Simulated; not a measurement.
# Run report: GaH$_{5}$O, molecular dynamics (part 1 of 4)

The run: molecular dynamics of GaH$_{5}$O. Method and program: RKS B3LYP/def2-SVP.

It belongs to a series of runs on one base structure; here: dynamics from the highest image of the converged band. Figures and captions count atoms from 1; the log counts them from 0 in places.

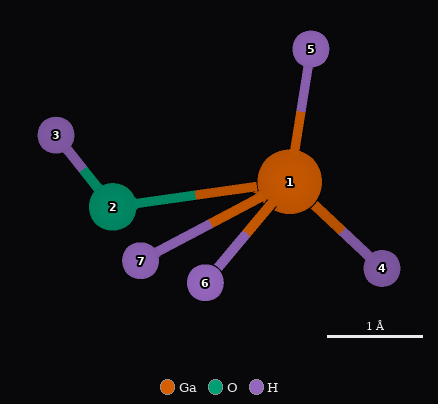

Fig. 1: The starting structure (ball-and-stick view, seen on its broad side; atoms are numbered from 1 in the order of the input). Sticks mark near contacts. Bond lengths as drawn: Ga–H 1.56 to 1.86 Å, Ga–O 1.98 Å and H–O 0.97 Å.

Input file
```yaml
crystal:
  periodic: [false, false, false]
  atoms:
    - { symbol: Ga, position_ang: [0.054587, 0.022256, 0.035536] }
    - { symbol: O, position_ang: [-0.069573, 0.24059, 1.998396] }
    - { symbol: H, position_ang: [-0.941116, 0.083091, 2.390891] }
    - { symbol: H, position_ang: [1.50175, -0.383642, -0.37524] }
    - { symbol: H, position_ang: [-1.326449, -0.302975, -0.622392] }
    - { symbol: H, position_ang: [0.062021, 1.8307, 0.437276] }
    - { symbol: H, position_ang: [-0.04212, 1.372581, 1.310432] }
basis:
  gaussian: { orbitals: def2-SVP }
hamiltonian:
  xc: b3lyp
md:
  timestep: 0.5
  n_steps: 200
  ensemble: nve
  temperature: 300.0
  initial_velocities: maxwell_boltzmann
  seed: 5367
```

Run on 1 thread of Intel Xeon (Granite Rapids), 32 GiB of memory available, shared host.

Launched with:
```bash
dft run input.yaml --threads 1 --pin off --max-ram 2048MiB --backend cpu --events-out ev --progress --plain --runs-dir out
```

What the program printed
```
Engine: dft, x86_64-unknown-linux-gnu
Functional definition: B3LYP
  parameter a0 = 0.2
  parameter ax = 0.72
  parameter ac = 0.81
  exchange = (1 - a0 - ax)*slater_x + ax*b88_x + a0*exact_x
  correlation = (1 - ac)*vwn_rpa_c + ac*lyp_c
754 factors; integrals over basis functions are off by at most 4.4e-4 eV
mean field evaluation 1: about -54493.3880 eV, gradient 5.4e1 eV
mean field evaluation 2: about -54473.7310 eV, gradient 1.1e2 eV
mean field evaluation 4: about -54498.2842 eV, gradient 5.9e0 eV
mean field evaluation 8: about -54498.3204 eV, gradient 1.4e-2 eV
mean field -54498.32035494 eV, -2002.7763327559 hartree, gradient 1.5e-5 eV, S^2 0.000000; 0 other end points of the search recorded, 0 dependent functions left out
the calculation of the forces begins
reference -54498.32058343 eV, -2002.7763411526 hartree; 22, 22 occupied and 49, 49 virtual orbitals, 754 factors
md step     0: t =     0.00 fs  T =   300.0 K  F+E_penalty+E_count = -54498.32035494 eV  E_kin = 0.193890 eV  conserved = -54498.12646495 eV  (22 SCF iters)
these checks for a lower state are left out or cut short: starts, cluster_reference, orbital_swaps, neighbouring_geometries, increment
754 factors; integrals over basis functions are off by at most 4.2e-4 eV
mean field evaluation 16: about -54498.3182 eV, gradient 1.6e-3 eV
mean field -54498.31826070 eV, -2002.7762557937 hartree, gradient 3.8e-5 eV, S^2 0.000000; 0 other end points of the search recorded, 0 dependent functions left out
the calculation of the forces begins
reference -54498.31848985 eV, -2002.7762642149 hartree; 22, 22 occupied and 49, 49 virtual orbitals, 754 factors
md step     1: t =     0.50 fs  T =   296.8 K  F+E_penalty+E_count = -54498.31826070 eV  E_kin = 0.191819 eV  conserved = -54498.12644139 eV  (24 SCF iters)
[... from here on the SCF iterations and repeated set-up lines of each step are left out, up to the last step ...]
md step     2: t =     1.00 fs  T =   287.3 K  F+E_penalty+E_count = -54498.31204311 eV  E_kin = 0.185671 eV  conserved = -54498.12637202 eV  (24 SCF iters)
md step     3: t =     1.50 fs  T =   273.1 K  F+E_penalty+E_count = -54498.30279849 eV  E_kin = 0.176518 eV  conserved = -54498.12628003 eV  (24 SCF iters)
md step     4: t =     2.00 fs  T =   256.5 K  F+E_penalty+E_count = -54498.29198534 eV  E_kin = 0.165795 eV  conserved = -54498.12619018 eV  (24 SCF iters)
md step     5: t =     2.50 fs  T =   239.7 K  F+E_penalty+E_count = -54498.28102748 eV  E_kin = 0.154905 eV  conserved = -54498.12612275 eV  (24 SCF iters)
md step     6: t =     3.00 fs  T =   224.2 K  F+E_penalty+E_count = -54498.27099883 eV  E_kin = 0.144912 eV  conserved = -54498.12608644 eV  (24 SCF iters)
md step     7: t =     3.50 fs  T =   211.1 K  F+E_penalty+E_count = -54498.26248207 eV  E_kin = 0.136404 eV  conserved = -54498.12607792 eV  (25 SCF iters)
md step     8: t =     4.00 fs  T =   200.4 K  F+E_penalty+E_count = -54498.25562209 eV  E_kin = 0.129538 eV  conserved = -54498.12608370 eV  (24 SCF iters)
md step     9: t =     4.50 fs  T =   192.3 K  F+E_penalty+E_count = -54498.25033892 eV  E_kin = 0.124253 eV  conserved = -54498.12608616 eV  (25 SCF iters)
md step    10: t =     5.00 fs  T =   186.5 K  F+E_penalty+E_count = -54498.24660206 eV  E_kin = 0.120530 eV  conserved = -54498.12607253 eV  (24 SCF iters)
md step    11: t =     5.50 fs  T =   183.5 K  F+E_penalty+E_count = -54498.24462572 eV  E_kin = 0.118582 eV  conserved = -54498.12604386 eV  (24 SCF iters)
md step    12: t =     6.00 fs  T =   183.9 K  F+E_penalty+E_count = -54498.24485381 eV  E_kin = 0.118837 eV  conserved = -54498.12601636 eV  (24 SCF iters)
md step    13: t =     6.50 fs  T =   188.3 K  F+E_penalty+E_count = -54498.24770813 eV  E_kin = 0.121694 eV  conserved = -54498.12601404 eV  (25 SCF iters)
md step    14: t =     7.00 fs  T =   196.8 K  F+E_penalty+E_count = -54498.25322571 eV  E_kin = 0.127173 eV  conserved = -54498.12605240 eV  (24 SCF iters)
md step    15: t =     7.50 fs  T =   208.4 K  F+E_penalty+E_count = -54498.26082714 eV  E_kin = 0.134701 eV  conserved = -54498.12612591 eV  (24 SCF iters)
md step    16: t =     8.00 fs  T =   221.6 K  F+E_penalty+E_count = -54498.26940545 eV  E_kin = 0.143197 eV  conserved = -54498.12620818 eV  (24 SCF iters)
md step    17: t =     8.50 fs  T =   234.4 K  F+E_penalty+E_count = -54498.27772668 eV  E_kin = 0.151461 eV  conserved = -54498.12626616 eV  (24 SCF iters)
md step    18: t =     9.00 fs  T =   245.5 K  F+E_penalty+E_count = -54498.28493356 eV  E_kin = 0.158656 eV  conserved = -54498.12627754 eV  (25 SCF iters)
md step    19: t =     9.50 fs  T =   254.8 K  F+E_penalty+E_count = -54498.29089411 eV  E_kin = 0.164655 eV  conserved = -54498.12623902 eV  (23 SCF iters)
md step    20: t =    10.00 fs  T =   263.2 K  F+E_penalty+E_count = -54498.29625529 eV  E_kin = 0.170090 eV  conserved = -54498.12616487 eV  (23 SCF iters)
md step    21: t =    10.50 fs  T =   272.5 K  F+E_penalty+E_count = -54498.30222076 eV  E_kin = 0.176142 eV  conserved = -54498.12607913 eV  (23 SCF iters)
md step    22: t =    11.00 fs  T =   285.0 K  F+E_penalty+E_count = -54498.31017628 eV  E_kin = 0.184171 eV  conserved = -54498.12600531 eV  (22 SCF iters)
md step    23: t =    11.50 fs  T =   302.3 K  F+E_penalty+E_count = -54498.32131367 eV  E_kin = 0.195353 eV  conserved = -54498.12596035 eV  (23 SCF iters)
md step    24: t =    12.00 fs  T =   325.6 K  F+E_penalty+E_count = -54498.33636604 eV  E_kin = 0.210416 eV  conserved = -54498.12595004 eV  (23 SCF iters)
md step    25: t =    12.50 fs  T =   355.2 K  F+E_penalty+E_count = -54498.35552184 eV  E_kin = 0.229554 eV  conserved = -54498.12596833 eV  (23 SCF iters)
md step    26: t =    13.00 fs  T =   390.7 K  F+E_penalty+E_count = -54498.37852460 eV  E_kin = 0.252524 eV  conserved = -54498.12600052 eV  (23 SCF iters)
md step    27: t =    13.50 fs  T =   431.5 K  F+E_penalty+E_count = -54498.40489997 eV  E_kin = 0.278868 eV  conserved = -54498.12603165 eV  (23 SCF iters)
md step    28: t =    14.00 fs  T =   476.8 K  F+E_penalty+E_count = -54498.43418690 eV  E_kin = 0.308132 eV  conserved = -54498.12605516 eV  (23 SCF iters)
md step    29: t =    14.50 fs  T =   526.0 K  F+E_penalty+E_count = -54498.46603351 eV  E_kin = 0.339956 eV  conserved = -54498.12607780 eV  (23 SCF iters)
md step    30: t =    15.00 fs  T =   578.6 K  F+E_penalty+E_count = -54498.50008644 eV  E_kin = 0.373970 eV  conserved = -54498.12611649 eV  (23 SCF iters)
md step    31: t =    15.50 fs  T =   633.7 K  F+E_penalty+E_count = -54498.53574285 eV  E_kin = 0.409560 eV  conserved = -54498.12618266 eV  (23 SCF iters)
md step    32: t =    16.00 fs  T =   689.6 K  F+E_penalty+E_count = -54498.57197811 eV  E_kin = 0.445706 eV  conserved = -54498.12627177 eV  (24 SCF iters)
md step    33: t =    16.50 fs  T =   744.3 K  F+E_penalty+E_count = -54498.60743175 eV  E_kin = 0.481072 eV  conserved = -54498.12635930 eV  (24 SCF iters)
md step    34: t =    17.00 fs  T =   795.9 K  F+E_penalty+E_count = -54498.64077672 eV  E_kin = 0.514361 eV  conserved = -54498.12641569 eV  (24 SCF iters)
md step    35: t =    17.50 fs  T =   842.9 K  F+E_penalty+E_count = -54498.67117230 eV  E_kin = 0.544750 eV  conserved = -54498.12642242 eV  (24 SCF iters)
md step    36: t =    18.00 fs  T =   885.3 K  F+E_penalty+E_count = -54498.69854882 eV  E_kin = 0.572168 eV  conserved = -54498.12638119 eV  (24 SCF iters)
md step    37: t =    18.50 fs  T =   924.1 K  F+E_penalty+E_count = -54498.72358196 eV  E_kin = 0.597270 eV  conserved = -54498.12631157 eV  (24 SCF iters)
md step    38: t =    19.00 fs  T =   961.1 K  F+E_penalty+E_count = -54498.74739389 eV  E_kin = 0.621154 eV  conserved = -54498.12623993 eV  (24 SCF iters)
md step    39: t =    19.50 fs  T =   997.9 K  F+E_penalty+E_count = -54498.77114028 eV  E_kin = 0.644952 eV  conserved = -54498.12618876 eV  (24 SCF iters)
md step    40: t =    20.00 fs  T =  1035.9 K  F+E_penalty+E_count = -54498.79565113 eV  E_kin = 0.669481 eV  conserved = -54498.12617008 eV  (25 SCF iters)
md step    41: t =    20.50 fs  T =  1075.4 K  F+E_penalty+E_count = -54498.82123499 eV  E_kin = 0.695051 eV  conserved = -54498.12618376 eV  (24 SCF iters)
md step    42: t =    21.00 fs  T =  1116.3 K  F+E_penalty+E_count = -54498.84768109 eV  E_kin = 0.721460 eV  conserved = -54498.12622139 eV  (24 SCF iters)
md step    43: t =    21.50 fs  T =  1157.6 K  F+E_penalty+E_count = -54498.87441839 eV  E_kin = 0.748156 eV  conserved = -54498.12626198 eV  (24 SCF iters)
md step    44: t =    22.00 fs  T =  1198.4 K  F+E_penalty+E_count = -54498.90078794 eV  E_kin = 0.774497 eV  conserved = -54498.12629085 eV  (24 SCF iters)
md step    45: t =    22.50 fs  T =  1237.8 K  F+E_penalty+E_count = -54498.92628384 eV  E_kin = 0.799980 eV  conserved = -54498.12630366 eV  (23 SCF iters)
md step    46: t =    23.00 fs  T =  1275.5 K  F+E_penalty+E_count = -54498.95065840 eV  E_kin = 0.824353 eV  conserved = -54498.12630545 eV  (23 SCF iters)
md step    47: t =    23.50 fs  T =  1311.3 K  F+E_penalty+E_count = -54498.97383298 eV  E_kin = 0.847519 eV  conserved = -54498.12631375 eV  (23 SCF iters)
md step    48: t =    24.00 fs  T =  1345.0 K  F+E_penalty+E_count = -54498.99563681 eV  E_kin = 0.869291 eV  conserved = -54498.12634593 eV  (23 SCF iters)
md step    49: t =    24.50 fs  T =  1375.7 K  F+E_penalty+E_count = -54499.01554645 eV  E_kin = 0.889141 eV  conserved = -54498.12640565 eV  (22 SCF iters)
md step    50: t =    25.00 fs  T =  1402.0 K  F+E_penalty+E_count = -54499.03262585 eV  E_kin = 0.906145 eV  conserved = -54498.12648123 eV  (22 SCF iters)
md step    51: t =    25.50 fs  T =  1422.2 K  F+E_penalty+E_count = -54499.04573359 eV  E_kin = 0.919189 eV  conserved = -54498.12654472 eV  (23 SCF iters)
md step    52: t =    26.00 fs  T =  1434.9 K  F+E_penalty+E_count = -54499.05392096 eV  E_kin = 0.927348 eV  conserved = -54498.12657287 eV  (23 SCF iters)
md step    53: t =    26.50 fs  T =  1439.3 K  F+E_penalty+E_count = -54499.05678660 eV  E_kin = 0.930230 eV  conserved = -54498.12655625 eV  (22 SCF iters)
md step    54: t =    27.00 fs  T =  1436.1 K  F+E_penalty+E_count = -54499.05462735 eV  E_kin = 0.928127 eV  conserved = -54498.12650068 eV  (23 SCF iters)
md step    55: t =    27.50 fs  T =  1426.5 K  F+E_penalty+E_count = -54499.04834675 eV  E_kin = 0.921923 eV  conserved = -54498.12642333 eV  (23 SCF iters)
md step    56: t =    28.00 fs  T =  1412.4 K  F+E_penalty+E_count = -54499.03918793 eV  E_kin = 0.912843 eV  conserved = -54498.12634508 eV  (23 SCF iters)
md step    57: t =    28.50 fs  T =  1395.8 K  F+E_penalty+E_count = -54499.02840471 eV  E_kin = 0.902120 eV  conserved = -54498.12628516 eV  (22 SCF iters)
md step    58: t =    29.00 fs  T =  1378.2 K  F+E_penalty+E_count = -54499.01696836 eV  E_kin = 0.890714 eV  conserved = -54498.12625393 eV  (23 SCF iters)
md step    59: t =    29.50 fs  T =  1360.3 K  F+E_penalty+E_count = -54499.00539693 eV  E_kin = 0.879144 eV  conserved = -54498.12625247 eV  (23 SCF iters)
md step    60: t =    30.00 fs  T =  1342.2 K  F+E_penalty+E_count = -54498.99374582 eV  E_kin = 0.867475 eV  conserved = -54498.12627091 eV  (22 SCF iters)
md step    61: t =    30.50 fs  T =  1323.6 K  F+E_penalty+E_count = -54498.98176553 eV  E_kin = 0.855473 eV  conserved = -54498.12629222 eV  (22 SCF iters)
md step    62: t =    31.00 fs  T =  1304.1 K  F+E_penalty+E_count = -54498.96916484 eV  E_kin = 0.842864 eV  conserved = -54498.12630085 eV  (23 SCF iters)
md step    63: t =    31.50 fs  T =  1283.6 K  F+E_penalty+E_count = -54498.95585198 eV  E_kin = 0.829562 eV  conserved = -54498.12629031 eV  (22 SCF iters)
md step    64: t =    32.00 fs  T =  1262.2 K  F+E_penalty+E_count = -54498.94202215 eV  E_kin = 0.815753 eV  conserved = -54498.12626941 eV  (22 SCF iters)
md step    65: t =    32.50 fs  T =  1240.5 K  F+E_penalty+E_count = -54498.92801968 eV  E_kin = 0.801763 eV  conserved = -54498.12625651 eV  (22 SCF iters)
md step    66: t =    33.00 fs  T =  1218.9 K  F+E_penalty+E_count = -54498.91405880 eV  E_kin = 0.787792 eV  conserved = -54498.12626657 eV  (24 SCF iters)
md step    67: t =    33.50 fs  T =  1197.1 K  F+E_penalty+E_count = -54498.90000268 eV  E_kin = 0.773705 eV  conserved = -54498.12629802 eV  (24 SCF iters)
md step    68: t =    34.00 fs  T =  1174.5 K  F+E_penalty+E_count = -54498.88538874 eV  E_kin = 0.759057 eV  conserved = -54498.12633223 eV  (24 SCF iters)
md step    69: t =    34.50 fs  T =  1150.2 K  F+E_penalty+E_count = -54498.86971968 eV  E_kin = 0.743376 eV  conserved = -54498.12634324 eV  (24 SCF iters)
md step    70: t =    35.00 fs  T =  1124.2 K  F+E_penalty+E_count = -54498.85286338 eV  E_kin = 0.726550 eV  conserved = -54498.12631306 eV  (24 SCF iters)
md step    71: t =    35.50 fs  T =  1097.2 K  F+E_penalty+E_count = -54498.83533374 eV  E_kin = 0.709093 eV  conserved = -54498.12624041 eV  (24 SCF iters)
md step    72: t =    36.00 fs  T =  1071.0 K  F+E_penalty+E_count = -54498.81831229 eV  E_kin = 0.692170 eV  conserved = -54498.12614186 eV  (25 SCF iters)
md step    73: t =    36.50 fs  T =  1048.1 K  F+E_penalty+E_count = -54498.80340127 eV  E_kin = 0.677361 eV  conserved = -54498.12604037 eV  (25 SCF iters)
md step    74: t =    37.00 fs  T =  1030.9 K  F+E_penalty+E_count = -54498.79223297 eV  E_kin = 0.666271 eV  conserved = -54498.12596176 eV  (24 SCF iters)
md step    75: t =    37.50 fs  T =  1021.4 K  F+E_penalty+E_count = -54498.78606659 eV  E_kin = 0.660144 eV  conserved = -54498.12592281 eV  (22 SCF iters)
md step    76: t =    38.00 fs  T =  1020.6 K  F+E_penalty+E_count = -54498.78552075 eV  E_kin = 0.659594 eV  conserved = -54498.12592696 eV  (22 SCF iters)
md step    77: t =    38.50 fs  T =  1028.2 K  F+E_penalty+E_count = -54498.79051747 eV  E_kin = 0.664554 eV  conserved = -54498.12596355 eV  (22 SCF iters)
md step    78: t =    39.00 fs  T =  1043.5 K  F+E_penalty+E_count = -54498.80044936 eV  E_kin = 0.674437 eV  conserved = -54498.12601201 eV  (22 SCF iters)
md step    79: t =    39.50 fs  T =  1065.2 K  F+E_penalty+E_count = -54498.81450124 eV  E_kin = 0.688450 eV  conserved = -54498.12605129 eV  (22 SCF iters)
md step    80: t =    40.00 fs  T =  1092.2 K  F+E_penalty+E_count = -54498.83197887 eV  E_kin = 0.705909 eV  conserved = -54498.12607002 eV  (24 SCF iters)
md step    81: t =    40.50 fs  T =  1123.9 K  F+E_penalty+E_count = -54498.85247706 eV  E_kin = 0.726399 eV  conserved = -54498.12607806 eV  (23 SCF iters)
md step    82: t =    41.00 fs  T =  1159.9 K  F+E_penalty+E_count = -54498.87576369 eV  E_kin = 0.749667 eV  conserved = -54498.12609695 eV  (24 SCF iters)
md step    83: t =    41.50 fs  T =  1199.6 K  F+E_penalty+E_count = -54498.90145409 eV  E_kin = 0.775305 eV  conserved = -54498.12614928 eV  (24 SCF iters)
md step    84: t =    42.00 fs  T =  1241.6 K  F+E_penalty+E_count = -54498.92868468 eV  E_kin = 0.802445 eV  conserved = -54498.12623933 eV  (23 SCF iters)
md step    85: t =    42.50 fs  T =  1283.8 K  F+E_penalty+E_count = -54498.95605610 eV  E_kin = 0.829709 eV  conserved = -54498.12634666 eV  (23 SCF iters)
md step    86: t =    43.00 fs  T =  1323.7 K  F+E_penalty+E_count = -54498.98194239 eV  E_kin = 0.855506 eV  conserved = -54498.12643626 eV  (23 SCF iters)
md step    87: t =    43.50 fs  T =  1359.3 K  F+E_penalty+E_count = -54499.00501183 eV  E_kin = 0.878533 eV  conserved = -54498.12647922 eV  (23 SCF iters)
md step    88: t =    44.00 fs  T =  1389.7 K  F+E_penalty+E_count = -54499.02465844 eV  E_kin = 0.898191 eV  conserved = -54498.12646713 eV  (22 SCF iters)
md step    89: t =    44.50 fs  T =  1415.3 K  F+E_penalty+E_count = -54499.04111826 eV  E_kin = 0.914704 eV  conserved = -54498.12641466 eV  (22 SCF iters)
md step    90: t =    45.00 fs  T =  1437.2 K  F+E_penalty+E_count = -54499.05523514 eV  E_kin = 0.928885 eV  conserved = -54498.12635058 eV  (22 SCF iters)
md step    91: t =    45.50 fs  T =  1457.1 K  F+E_penalty+E_count = -54499.06801050 eV  E_kin = 0.941707 eV  conserved = -54498.12630359 eV  (22 SCF iters)
md step    92: t =    46.00 fs  T =  1475.9 K  F+E_penalty+E_count = -54499.08014419 eV  E_kin = 0.953850 eV  conserved = -54498.12629385 eV  (22 SCF iters)
md step    93: t =    46.50 fs  T =  1493.7 K  F+E_penalty+E_count = -54499.09172988 eV  E_kin = 0.965406 eV  conserved = -54498.12632370 eV  (22 SCF iters)
md step    94: t =    47.00 fs  T =  1509.9 K  F+E_penalty+E_count = -54499.10221252 eV  E_kin = 0.975832 eV  conserved = -54498.12638034 eV  (22 SCF iters)
md step    95: t =    47.50 fs  T =  1522.8 K  F+E_penalty+E_count = -54499.11059917 eV  E_kin = 0.984159 eV  conserved = -54498.12644002 eV  (22 SCF iters)
md step    96: t =    48.00 fs  T =  1530.8 K  F+E_penalty+E_count = -54499.11583802 eV  E_kin = 0.989360 eV  conserved = -54498.12647851 eV  (22 SCF iters)
md step    97: t =    48.50 fs  T =  1532.9 K  F+E_penalty+E_count = -54499.11720387 eV  E_kin = 0.990722 eV  conserved = -54498.12648210 eV  (22 SCF iters)
md step    98: t =    49.00 fs  T =  1528.8 K  F+E_penalty+E_count = -54499.11451309 eV  E_kin = 0.988057 eV  conserved = -54498.12645590 eV  (22 SCF iters)
md step    99: t =    49.50 fs  T =  1518.8 K  F+E_penalty+E_count = -54499.10805332 eV  E_kin = 0.981633 eV  conserved = -54498.12642073 eV  (22 SCF iters)
md step   100: t =    50.00 fs  T =  1503.7 K  F+E_penalty+E_count = -54499.09827232 eV  E_kin = 0.971873 eV  conserved = -54498.12639978 eV  (23 SCF iters)
md step   101: t =    50.50 fs  T =  1483.9 K  F+E_penalty+E_count = -54499.08543120 eV  E_kin = 0.959029 eV  conserved = -54498.12640218 eV  (23 SCF iters)
md step   102: t =    51.00 fs  T =  1459.2 K  F+E_penalty+E_count = -54499.06946924 eV  E_kin = 0.943053 eV  conserved = -54498.12641599 eV  (23 SCF iters)
md step   103: t =    51.50 fs  T =  1429.3 K  F+E_penalty+E_count = -54499.05018230 eV  E_kin = 0.923766 eV  conserved = -54498.12641606 eV  (23 SCF iters)
md step   104: t =    52.00 fs  T =  1394.4 K  F+E_penalty+E_count = -54499.02758955 eV  E_kin = 0.901207 eV  conserved = -54498.12638263 eV  (24 SCF iters)
md step   105: t =    52.50 fs  T =  1355.3 K  F+E_penalty+E_count = -54499.00223076 eV  E_kin = 0.875918 eV  conserved = -54498.12631283 eV  (23 SCF iters)
md step   106: t =    53.00 fs  T =  1313.6 K  F+E_penalty+E_count = -54498.97521020 eV  E_kin = 0.848989 eV  conserved = -54498.12622092 eV  (23 SCF iters)
md step   107: t =    53.50 fs  T =  1271.6 K  F+E_penalty+E_count = -54498.94797362 eV  E_kin = 0.821843 eV  conserved = -54498.12613034 eV  (23 SCF iters)
```

The B3LYP/def2-SVP dynamics run behind this (7 atoms in its input) took 3.5 min on one thread of Intel Xeon 6975P-C (Granite Rapids). The machine was shared, and the program was a development build.
